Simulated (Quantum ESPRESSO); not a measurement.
**Run report: Hf$_{2}$Pd$_{2}$Se$_{2}$Br$_{2}$O$_{3}$, band-structure run (part 1 of 4)**

Hf$_{2}$Pd$_{2}$Se$_{2}$Br$_{2}$O$_{3}$ (11 atoms in the cell), computed with Kohn-Sham DFT of a periodic cell, PBE, SSSP 1.3 efficiency PBE, no spin polarisation (Quantum ESPRESSO 7.5).

The structure was built on a prototype by a generator; it need not be a known phase.

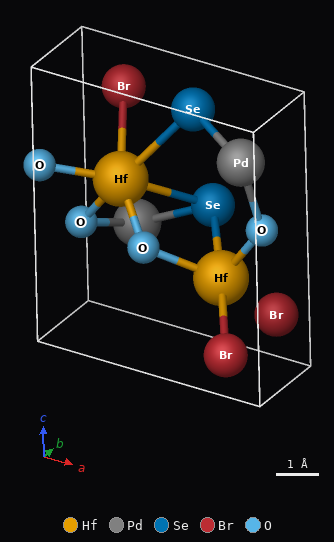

Fig. 1: The structure (ball-and-stick view of the cell of the calculation, seen slightly off an axis). An atom can appear more than once, as a periodic image.

Input
```
&CONTROL
  calculation = 'scf'
  prefix = 'pwscf'
  outdir = './tmp'
  pseudo_dir = './pseudo'
  tprnfor = .true.
  tstress = .true.
  disk_io = 'low'
/
&SYSTEM
  ibrav = 0
  celldm(1) = 8
  nat = 11
  ntyp = 5
  ecutwfc = 60
  ecutrho = 440
  nbnd = 67
  occupations = 'smearing'
  smearing = 'fd'
  degauss = 0.00367493
/
&ELECTRONS
  conv_thr = 2.2d-09
  electron_maxstep = 120
  mixing_beta = 0.5
/
ATOMIC_SPECIES
Hf   178.4900 Hf-sp.oncvpsp.upf
Pd   106.4200 Pd_ONCV_PBE-1.0.oncvpsp.upf
Se    78.9710 Se_pbe_v1.uspp.F.UPF
Br    79.9040 br_pbe_v1.4.uspp.F.UPF
O     15.9990 O.pbe-n-kjpaw_psl.0.1.UPF
CELL_PARAMETERS alat
  1.3607657986088   0.0011716301973  -0.0006755770896
 -0.1246038163425   1.3810685436603   0.0080620440792
 -0.3506268716360  -0.2188350095470   1.5698569078257
ATOMIC_POSITIONS crystal
Hf     0.7454000000    0.3960200000    0.3498900000
Hf     0.2876300000    0.4532200000    0.5940100000
Pd     0.9085400000    0.1329400000    0.8484900000
Pd     0.2524900000    0.9032300000    0.3587400000
Se     0.6346900000    0.4035500000    0.9371600000
Se     0.6259700000    0.7817400000    0.5302300000
Br     0.8527300000    0.9908900000    0.1535500000
Br     0.2252600000    0.8208400000    0.8622300000
O      0.9604000000    0.2892500000    0.5902600000
O      0.4323300000    0.2452400000    0.4086400000
O      0.0745700000    0.5830800000    0.3668200000
K_POINTS automatic
5 5 4 0 0 0
```

File bands.in
```
&CONTROL
  calculation = 'bands'
  prefix = 'pwscf'
  outdir = './tmp'
  pseudo_dir = './pseudo'
  disk_io = 'low'
  verbosity = 'high'
/
&SYSTEM
  ibrav = 0
  celldm(1) = 8
  nat = 11
  ntyp = 5
  ecutwfc = 60
  ecutrho = 440
  nbnd = 67
  occupations = 'smearing'
  smearing = 'fd'
  degauss = 0.00367493
/
&ELECTRONS
  conv_thr = 1d-08
  electron_maxstep = 120
  mixing_beta = 0.5
  diago_full_acc = .true.
  startingwfc = 'random'
/
ATOMIC_SPECIES
Hf   178.4900 Hf-sp.oncvpsp.upf
Pd   106.4200 Pd_ONCV_PBE-1.0.oncvpsp.upf
Se    78.9710 Se_pbe_v1.uspp.F.UPF
Br    79.9040 br_pbe_v1.4.uspp.F.UPF
O     15.9990 O.pbe-n-kjpaw_psl.0.1.UPF
CELL_PARAMETERS alat
  1.3607657986088   0.0011716301973  -0.0006755770896
 -0.1246038163425   1.3810685436603   0.0080620440792
 -0.3506268716360  -0.2188350095470   1.5698569078257
ATOMIC_POSITIONS crystal
Hf     0.7454000000    0.3960200000    0.3498900000
Hf     0.2876300000    0.4532200000    0.5940100000
Pd     0.9085400000    0.1329400000    0.8484900000
Pd     0.2524900000    0.9032300000    0.3587400000
Se     0.6346900000    0.4035500000    0.9371600000
Se     0.6259700000    0.7817400000    0.5302300000
Br     0.8527300000    0.9908900000    0.1535500000
Br     0.2252600000    0.8208400000    0.8622300000
O      0.9604000000    0.2892500000    0.5902600000
O      0.4323300000    0.2452400000    0.4086400000
O      0.0745700000    0.5830800000    0.3668200000
K_POINTS crystal
60
 0.5000000000  0.0000000000  0.0000000000 1
 0.4285714286  0.0000000000  0.0000000000 1
 0.3571428571  0.0000000000  0.0000000000 1
 0.2857142857  0.0000000000  0.0000000000 1
 0.2142857143  0.0000000000  0.0000000000 1
 0.1428571429  0.0000000000  0.0000000000 1
 0.0714285714  0.0000000000  0.0000000000 1
 0.0000000000  0.0000000000  0.0000000000 1
 0.0000000000 -0.0833333333  0.0000000000 1
 0.0000000000 -0.1666666667  0.0000000000 1
 0.0000000000 -0.2500000000  0.0000000000 1
 0.0000000000 -0.3333333333  0.0000000000 1
 0.0000000000 -0.4166666667  0.0000000000 1
 0.0000000000 -0.5000000000  0.0000000000 1
 0.5000000000 -0.5000000000  0.0000000000 1
 0.4444444444 -0.4444444444  0.0000000000 1
 0.3888888889 -0.3888888889  0.0000000000 1
 0.3333333333 -0.3333333333  0.0000000000 1
 0.2777777778 -0.2777777778  0.0000000000 1
 0.2222222222 -0.2222222222  0.0000000000 1
 0.1666666667 -0.1666666667  0.0000000000 1
 0.1111111111 -0.1111111111  0.0000000000 1
 0.0555555556 -0.0555555556  0.0000000000 1
 0.0000000000  0.0000000000  0.0000000000 1
 0.0000000000  0.0625000000 -0.0625000000 1
 0.0000000000  0.1250000000 -0.1250000000 1
 0.0000000000  0.1875000000 -0.1875000000 1
 0.0000000000  0.2500000000 -0.2500000000 1
 0.0000000000  0.3125000000 -0.3125000000 1
 0.0000000000  0.3750000000 -0.3750000000 1
 0.0000000000  0.4375000000 -0.4375000000 1
 0.0000000000  0.5000000000 -0.5000000000 1
 0.5000000000  0.5000000000 -0.5000000000 1
 0.4545454545  0.4545454545 -0.4545454545 1
 0.4090909091  0.4090909091 -0.4090909091 1
 0.3636363636  0.3636363636 -0.3636363636 1
 0.3181818182  0.3181818182 -0.3181818182 1
 0.2727272727  0.2727272727 -0.2727272727 1
 0.2272727273  0.2272727273 -0.2272727273 1
 0.1818181818  0.1818181818 -0.1818181818 1
 0.1363636364  0.1363636364 -0.1363636364 1
 0.0909090909  0.0909090909 -0.0909090909 1
 0.0454545455  0.0454545455 -0.0454545455 1
 0.0000000000  0.0000000000  0.0000000000 1
 0.0000000000  0.0000000000 -0.0833333333 1
 0.0000000000  0.0000000000 -0.1666666667 1
 0.0000000000  0.0000000000 -0.2500000000 1
 0.0000000000  0.0000000000 -0.3333333333 1
 0.0000000000  0.0000000000 -0.4166666667 1
 0.0000000000  0.0000000000 -0.5000000000 1
 0.5000000000  0.0000000000 -0.5000000000 1
 0.4444444444  0.0000000000 -0.4444444444 1
 0.3888888889  0.0000000000 -0.3888888889 1
 0.3333333333  0.0000000000 -0.3333333333 1
 0.2777777778  0.0000000000 -0.2777777778 1
 0.2222222222  0.0000000000 -0.2222222222 1
 0.1666666667  0.0000000000 -0.1666666667 1
 0.1111111111  0.0000000000 -0.1111111111 1
 0.0555555556  0.0000000000 -0.0555555556 1
 0.0000000000  0.0000000000  0.0000000000 1
```

Launched with:
```bash
OMP_NUM_THREADS=1 mpirun -n 4 pw.x -nk 2 -in pw.in > pw.out
OMP_NUM_THREADS=1 mpirun -n 4 pw.x -nk 4 -in bands.in > bands.out
```

Output
```
This program is part of the open-source Quantum ESPRESSO suite
     for quantum simulation of materials; please cite
         "P. Giannozzi et al., J. Phys.:Condens. Matter 21 395502 (2009);
         "P. Giannozzi et al., J. Phys.:Condens. Matter 29 465901 (2017);
         "P. Giannozzi et al., J. Chem. Phys. 152 154105 (2020);
          URL
     in publications or presentations arising from this work. More details at

     file O.pbe-n-kjpaw_psl.0.1.UPF: wavefunction(s)  2P renormalized

     K-points division:     npool     =       2
     Subspace diagonalization in iterative solution of the eigenvalue problem:
     a serial algorithm will be used

     --------------------
     sticks:   dense  smooth     PW     G-vecs:    dense   smooth      PW
     Min        2108    1147    318               117820    47427    6892
     Max        2109    1148    319               117821    47428    6893
     Sum        4217    2295    637               235641    94855   13785

     Using Slab Decomposition

     bravais-lattice index     =            0
     lattice parameter (alat)  =       8.0000  a.u.
     unit-cell volume          =    1511.6954 (a.u.)^3
     number of atoms/cell      =           11
     number of atomic types    =            5
     number of electrons       =       104.00
     number of Kohn-Sham states=           67
     kinetic-energy cutoff     =      60.0000  Ry
     charge density cutoff     =     440.0000  Ry
     scf convergence threshold =      2.2E-09
     mixing beta               =       0.5000
     number of iterations used =            8  plain     mixing
     Exchange-correlation= SLA  PW   PBX  PBC
                           (   1   4   3   4   0   0   0)

     celldm(1)=   8.000000  celldm(2)=   0.000000  celldm(3)=   0.000000
     celldm(4)=   0.000000  celldm(5)=   0.000000  celldm(6)=   0.000000

     crystal axes: (cart. coord. in units of alat)
               a(1) = (   1.360766   0.001172  -0.000676 )
               a(2) = (  -0.124604   1.381069   0.008062 )
               a(3) = (  -0.350627  -0.218835   1.569857 )

     reciprocal axes: (cart. coord. in units 2 pi/alat)
               b(1) = (  0.734910  0.065294  0.173244 )
               b(2) = ( -0.000573  0.723437  0.100718 )
               b(3) = (  0.000319 -0.003687  0.636558 )

     PseudoPot. # 1 for Hf read from file:
     Hf-sp.oncvpsp.upf
     Pseudo is Norm-conserving + core correction, Zval = 12.0
     Generated using ONCVPSP code by D. R. Hamann
     Using radial grid of 1656 points,  8 beta functions with:
                l(1) =   0
                l(2) =   0
                l(3) =   1
                l(4) =   1
                l(5) =   2
                l(6) =   2
                l(7) =   3
                l(8) =   3

     PseudoPot. # 2 for Pd read from file:
     Pd_ONCV_PBE-1.0.oncvpsp.upf
     Pseudo is Norm-conserving, Zval = 18.0
     Generated using ONCVPSP code by D. R. Hamann
     Using radial grid of 1410 points,  6 beta functions with:
                l(1) =   0
                l(2) =   0
                l(3) =   1
                l(4) =   1
                l(5) =   2
                l(6) =   2

     PseudoPot. # 3 for Se read from file:
     Se_pbe_v1.uspp.F.UPF
     Pseudo is Ultrasoft + core correction, Zval =  6.0
     Generated by new atomic code, or converted to UPF format
     Using radial grid of  877 points,  6 beta functions with:
                l(1) =   0
                l(2) =   0
                l(3) =   1
                l(4) =   1
                l(5) =   2
                l(6) =   2
     Q(r) pseudized with  8 coefficients,  rinner =    1.300   1.300   1.300
                                                       1.300   1.300

     PseudoPot. # 4 for Br read from file:
     br_pbe_v1.4.uspp.F.UPF
     Pseudo is Ultrasoft + core correction, Zval =  7.0
     Generated by new atomic code, or converted to UPF format
     Using radial grid of  879 points,  6 beta functions with:
                l(1) =   0
                l(2) =   0
                l(3) =   1
                l(4) =   1
                l(5) =   2
                l(6) =   2
     Q(r) pseudized with  8 coefficients,  rinner =    1.100   1.100   1.100
                                                       1.100   1.100

     PseudoPot. # 5 for O  read from file:
     O.pbe-n-kjpaw_psl.0.1.UPF
     Pseudo is Projector augmented-wave + core cor, Zval =  6.0
     Generated using "atomic" code by A. Dal Corso  v.5.0.99 svn rev. 10869
     Shape of augmentation charge: BESSEL
     Using radial grid of 1095 points,  4 beta functions with:
                l(1) =   0
                l(2) =   0
                l(3) =   1
                l(4) =   1
     Q(r) pseudized with 0 coefficients

     atomic species   valence    mass     pseudopotential
     Hf               12.00   178.49000     Hf( 1.00)
     Pd               18.00   106.42000     Pd( 1.00)
     Se                6.00    78.97100     Se( 1.00)
     Br                7.00    79.90400     Br( 1.00)
     O                 6.00    15.99900     O ( 1.00)

     No symmetry found

   Cartesian axes

     site n.     atom                  positions (alat units)
         1        Hf     tau(   1) = (   0.8422884   0.4712359   0.5519664  )
         2        Hf     tau(   2) = (   0.1266483   0.4962747   0.9359703  )
         3        Pd     tau(   3) = (   0.9222419  -0.0010156   1.3324659  )
         4        Pd     tau(   4) = (   0.1052500   1.1692135   0.5702818  )
         5        Se     tau(   5) = (   0.4847871   0.3529904   1.4740318  )
         6        Se     tau(   6) = (   0.5684779   0.9643370   0.8382648  )
         7        Br     tau(   7) = (   0.9830584   1.3358840   0.2484640  )
         8        Br     tau(   8) = (  -0.0980747   0.9452141   1.3600432  )
         9        O      tau(   9) = (   1.0638768   0.2714298   0.9283069  )
        10        O      tau(  10) = (   0.4144619   0.2497750   0.6431914  )
        11        O      tau(  11) = (  -0.0997986   0.7250878   0.5805053  )

     number of k points=    51  Fermi-Dirac smearing, width (Ry)=  0.0037
                       cart. coord. in units 2pi/alat
        k(    1) = (   0.0000000   0.0000000   0.0000000), wk =   0.0200000
        k(    2) = (   0.0000798  -0.0009218   0.1591395), wk =   0.0400000
        k(    3) = (  -0.0001596   0.0018436  -0.3182790), wk =   0.0200000
        k(    4) = (  -0.0001146   0.1446875   0.0201436), wk =   0.0400000
        k(    5) = (  -0.0000348   0.1437657   0.1792831), wk =   0.0400000
        k(    6) = (  -0.0002742   0.1465310  -0.2981355), wk =   0.0400000
        k(    7) = (  -0.0001944   0.1456093  -0.1389959), wk =   0.0400000
        k(    8) = (  -0.0002292   0.2893750   0.0402871), wk =   0.0400000
        k(    9) = (  -0.0001494   0.2884532   0.1994266), wk =   0.0400000
        k(   10) = (  -0.0003888   0.2912185  -0.2779919), wk =   0.0400000
        k(   11) = (  -0.0003090   0.2902967  -0.1188524), wk =   0.0400000
        k(   12) = (   0.1469820   0.0130589   0.0346488), wk =   0.0400000
        k(   13) = (   0.1470618   0.0121371   0.1937883), wk =   0.0400000
        k(   14) = (   0.1468224   0.0149024  -0.2836303), wk =   0.0400000
        k(   15) = (   0.1469022   0.0139806  -0.1244908), wk =   0.0400000
        k(   16) = (   0.1468674   0.1577463   0.0547923), wk =   0.0400000
        k(   17) = (   0.1469472   0.1568246   0.2139318), wk =   0.0400000
        k(   18) = (   0.1467078   0.1595899  -0.2634867), wk =   0.0400000
        k(   19) = (   0.1467876   0.1586681  -0.1043472), wk =   0.0400000
        k(   20) = (   0.1467529   0.3024338   0.0749359), wk =   0.0400000
        k(   21) = (   0.1468327   0.3015120   0.2340754), wk =   0.0400000
        k(   22) = (   0.1465933   0.3042774  -0.2433431), wk =   0.0400000
        k(   23) = (   0.1466731   0.3033556  -0.0842036), wk =   0.0400000
        k(   24) = (   0.1472112  -0.2763161  -0.0056384), wk =   0.0400000
        k(   25) = (   0.1472910  -0.2772379   0.1535011), wk =   0.0400000
        k(   26) = (   0.1470516  -0.2744725  -0.3239174), wk =   0.0400000
        k(   27) = (   0.1471314  -0.2753943  -0.1647779), wk =   0.0400000
        k(   28) = (   0.1470966  -0.1316286   0.0145052), wk =   0.0400000
        k(   29) = (   0.1471764  -0.1325504   0.1736447), wk =   0.0400000
        k(   30) = (   0.1469370  -0.1297851  -0.3037738), wk =   0.0400000
        k(   31) = (   0.1470168  -0.1307068  -0.1446343), wk =   0.0400000
        k(   32) = (   0.2939640   0.0261177   0.0692975), wk =   0.0400000
        k(   33) = (   0.2940438   0.0251959   0.2284370), wk =   0.0400000
        k(   34) = (   0.2938044   0.0279613  -0.2489815), wk =   0.0400000
        k(   35) = (   0.2938842   0.0270395  -0.0898420), wk =   0.0400000
        k(   36) = (   0.2938495   0.1708052   0.0894411), wk =   0.0400000
        k(   37) = (   0.2939293   0.1698834   0.2485806), wk =   0.0400000
        k(   38) = (   0.2936899   0.1726488  -0.2288380), wk =   0.0400000
        k(   39) = (   0.2937697   0.1717270  -0.0696984), wk =   0.0400000
        k(   40) = (   0.2937349   0.3154927   0.1095846), wk =   0.0400000
        k(   41) = (   0.2938147   0.3145709   0.2687241), wk =   0.0400000
        k(   42) = (   0.2935753   0.3173362  -0.2086944), wk =   0.0400000
        k(   43) = (   0.2936551   0.3164145  -0.0495549), wk =   0.0400000
        k(   44) = (   0.2941932  -0.2632572   0.0290104), wk =   0.0400000
        k(   45) = (   0.2942730  -0.2641790   0.1881499), wk =   0.0400000
        k(   46) = (   0.2940336  -0.2614137  -0.2892686), wk =   0.0400000
        k(   47) = (   0.2941134  -0.2623355  -0.1301291), wk =   0.0400000
        k(   48) = (   0.2940786  -0.1185698   0.0491539), wk =   0.0400000
        k(   49) = (   0.2941584  -0.1194915   0.2082935), wk =   0.0400000
        k(   50) = (   0.2939190  -0.1167262  -0.2691251), wk =   0.0400000
        k(   51) = (   0.2939988  -0.1176480  -0.1099856), wk =   0.0400000

     Dense  grid:   235641 G-vectors     FFT dimensions: (  75,  75,  90)

     Smooth grid:    94855 G-vectors     FFT dimensions: (  54,  60,  72)

     Initial potential from superposition of free atoms

     starting charge     103.9954, renormalised to     104.0000
     Starting wfcs are   68 randomized atomic wfcs
     Checking if some PAW data can be deallocated...

     Self-consistent Calculation

     iteration #  1     ecut=    60.00 Ry     beta= 0.50
     Davidson diagonalization with overlap
     ethr =  1.00E-02,  avg # of iterations =  5.3

     total energy              =   -1037.43121020 Ry
     estimated scf accuracy    <       2.74444430 Ry

     iteration #  2     ecut=    60.00 Ry     beta= 0.50
     Davidson diagonalization with overlap
     ethr =  2.64E-03,  avg # of iterations =  2.3

     total energy              =   -1037.61136488 Ry
     estimated scf accuracy    <       5.81522508 Ry

     iteration #  3     ecut=    60.00 Ry     beta= 0.50
     Davidson diagonalization with overlap
     ethr =  2.64E-03,  avg # of iterations =  2.0

     total energy              =   -1038.63087286 Ry
     estimated scf accuracy    <       0.39672352 Ry

     iteration #  4     ecut=    60.00 Ry     beta= 0.50
     Davidson diagonalization with overlap
     ethr =  3.81E-04,  avg # of iterations =  2.1

     total energy              =   -1038.66856722 Ry
     estimated scf accuracy    <       0.06985637 Ry

     iteration #  5     ecut=    60.00 Ry     beta= 0.50
     Davidson diagonalization with overlap
     ethr =  6.72E-05,  avg # of iterations =  5.7

     total energy              =   -1038.67063696 Ry
     estimated scf accuracy    <       0.03210363 Ry

     iteration #  6     ecut=    60.00 Ry     beta= 0.50
     Davidson diagonalization with overlap
     ethr =  3.09E-05,  avg # of iterations =  3.4

     total energy              =   -1038.67552301 Ry
     estimated scf accuracy    <       0.00487548 Ry

     iteration #  7     ecut=    60.00 Ry     beta= 0.50
     Davidson diagonalization with overlap
     ethr =  4.69E-06,  avg # of iterations =  6.9

     total energy              =   -1038.67640381 Ry
     estimated scf accuracy    <       0.00072508 Ry

     iteration #  8     ecut=    60.00 Ry     beta= 0.50
     Davidson diagonalization with overlap
     ethr =  6.97E-07,  avg # of iterations =  2.2

     total energy              =   -1038.67650542 Ry
     estimated scf accuracy    <       0.00011601 Ry

     iteration #  9     ecut=    60.00 Ry     beta= 0.50
     Davidson diagonalization with overlap
     ethr =  1.12E-07,  avg # of iterations =  4.3

     total energy              =   -1038.67653884 Ry
     estimated scf accuracy    <       0.00001776 Ry

     iteration # 10     ecut=    60.00 Ry     beta= 0.50
     Davidson diagonalization with overlap
     ethr =  1.71E-08,  avg # of iterations =  3.1

     total energy              =   -1038.67654699 Ry
     estimated scf accuracy    <       0.00000318 Ry

     iteration # 11     ecut=    60.00 Ry     beta= 0.50
     Davidson diagonalization with overlap
     ethr =  3.06E-09,  avg # of iterations =  2.0

     total energy              =   -1038.67654748 Ry
     estimated scf accuracy    <       0.00000029 Ry

     iteration # 12     ecut=    60.00 Ry     beta= 0.50
     Davidson diagonalization with overlap
     ethr =  2.77E-10,  avg # of iterations =  3.5

     total energy              =   -1038.67654763 Ry
     estimated scf accuracy    <       0.00000010 Ry

     iteration # 13     ecut=    60.00 Ry     beta= 0.50
     Davidson diagonalization with overlap
     ethr =  9.22E-11,  avg # of iterations =  2.0

     total energy              =   -1038.67654765 Ry
     estimated scf accuracy    <       0.00000002 Ry

     iteration # 14     ecut=    60.00 Ry     beta= 0.50
     Davidson diagonalization with overlap
     ethr =  1.54E-11,  avg # of iterations =  3.0

     total energy              =   -1038.67654766 Ry
     estimated scf accuracy    <          4.3E-09 Ry

     iteration # 15     ecut=    60.00 Ry     beta= 0.50
     Davidson diagonalization with overlap
     ethr =  4.13E-12,  avg # of iterations =  3.5

     End of self-consistent calculation

          k = 0.0000 0.0000 0.0000 ( 11863 PWs)   bands (ev):
```

Cost: a run of the PBE band structure behind this (11 atoms in its input) needed 21 min on 4 MPI ranks of Arm Neoverse V1. The host was shared with other jobs.
